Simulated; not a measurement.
**C4H5N: single-point calculation**

System: C4H5N, SMILES C=CCC#N.
Method: wB97M-V/3-21G, UKS.

A bond length was changed on purpose from its optimised value.

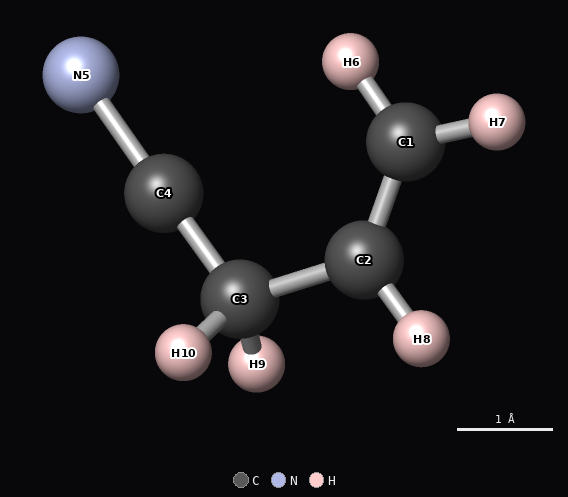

Figure 1. The structure (ball-and-stick view, seen at a tilt; atoms are numbered from 1 in the order of the input).

### Results in brief

| quantity | value |
| --- | --- |
| outcome | converged |
| total energy | −208.722549 hartree |
| basis functions | 55 |
| ⟨S²⟩ | 0.575 |
| SCF solution under orbital rotations | stable |
| hardware | 1 thread of Arm Neoverse V1, 24 GiB of memory available, shared host |
| wall time | 43 s |
| peak memory | 0.32 GiB |

⟨S²⟩ is 0.58 against 0.00 for a pure state: the solution is spin-contaminated.

### The input
```yaml
crystal:
  periodic: [false, false, false]
  atoms:
    - {symbol: C, position_ang: [-1.154720, -1.032980, -0.423360]}
    - {symbol: C, position_ang: [-0.356420, -1.081380, 0.629740]}
    - {symbol: C, position_ang: [0.694580, -0.065980, 0.977540]}
    - {symbol: C, position_ang: [0.786680, 1.032520, 0.030940]}
    - {symbol: "N", position_ang: [0.873900, 2.238900, -1.029700]}
    - {symbol: H, position_ang: [-1.103820, -0.221380, -1.141860]}
    - {symbol: H, position_ang: [-1.887920, -1.810180, -0.599760]}
    - {symbol: H, position_ang: [-0.427920, -1.905880, 1.333540]}
    - {symbol: H, position_ang: [0.499480, 0.352320, 1.971640]}
    - {symbol: H, position_ang: [1.677080, -0.547480, 1.041840]}
basis:
  gaussian: {orbitals: 3-21G.json}
hamiltonian: {xc: {name: wB97M-V}}
magnetization: {spin_polarized: true, initial_magnetization: 0}
```

Command:
```bash
dft run molecule.yaml --threads 1 --pin off --max-ram 2610MiB --events-out events.jsonl --progress --plain --runs-dir runs
```

### Output
```
Functional definition: wB97M-V
  name "wB97M-V"
  parameter omega = 0.3/bohr
  parameter cx = 0.15
  parameter cx01 = 1.007
  parameter cx10 = 0.259
  parameter css00 = 0.443
  parameter css04 = -1.437
  parameter css10 = -4.535
  parameter css20 = -3.390
  parameter css43 = 4.278
  parameter cos00 = 1.000
  parameter cos10 = 1.358
  parameter cos20 = 2.924
  parameter cos21 = -8.812
  parameter cos60 = -1.390
  parameter cos61 = 9.142
  parameter b = 6.0
  parameter c = 0.01
  gx(w, u) = 1 - cx + cx01*u + cx10*w
  gss(w, u) = css00 + css04*u^4 + css10*w + css20*w^2 + css43*w^4*u^3
  gos(w, u) = cos00 + cos10*w + (cos20 + cos21*u)*w^2 + (cos60 + cos61*u)*w^6
  exchange = spin_sum(e_x_unif_sr(omega)*gx(b97_w, b97_u_x)) + cx*exact_x_sr(omega) + exact_x_lr(omega)
  correlation = spin_sum(e_c_pw_mod_same_spin*gss(b97_w, b97_u_same))
      + integral(e_c_pw_mod_opposite_spin*gos(b97_w_opposite, b97_u_opposite)) + vv10(b, c)
750 factors; integrals over basis functions are off by at most 9.0e-4 eV
256 factors; integrals over basis functions are off by at most 4.1e-6 eV
mean field evaluation 1: about -5674.3935 eV, gradient 3.2e1 eV
mean field evaluation 2: about -5651.6146 eV, gradient 7.5e1 eV
mean field evaluation 4: about -5679.4686 eV, gradient 1.5e0 eV
mean field evaluation 8: about -5679.5132 eV, gradient 1.7e-1 eV
mean field evaluation 16: about -5679.5134 eV, gradient 9.8e-5 eV
mean field evaluation 32: about -5679.6299 eV, gradient 2.8e-5 eV
mean field evaluation 64: about -5679.4933 eV, gradient 2.7e0 eV
mean field -5679.62987508 eV, -208.7225481179 hartree, gradient 2.8e-5 eV, S^2 0.575038; 5 other end points of the search recorded, 0 dependent functions left out
reference -5679.62989829 eV, -208.7225489709 hartree; 18, 18 occupied and 37, 37 virtual orbitals, 750 factors
Total energy: -5679.62989829 eV, -208.7225489709 hartree
```
